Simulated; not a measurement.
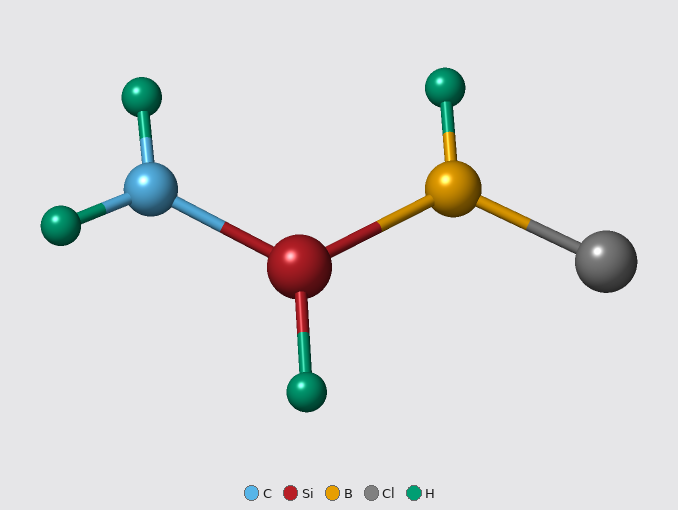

Computed geometry: PBE-D4/def2-SVP optimisation. No frequency run is at hand to confirm it as a minimum. Level of theory: RKS PBE-D4/def2-SVP.

What does the calculation give?

The species is CH₄BClSi.
- dipole moment: 0.47 D
- dispersion correction: −17.3 kJ/mol

Timing: a run of the calculation behind this (8 atoms in its input) took 32 s (wall time) on 2 threads of Arm Neoverse V2. The host was shared, so the time is rough. The program was a development build.
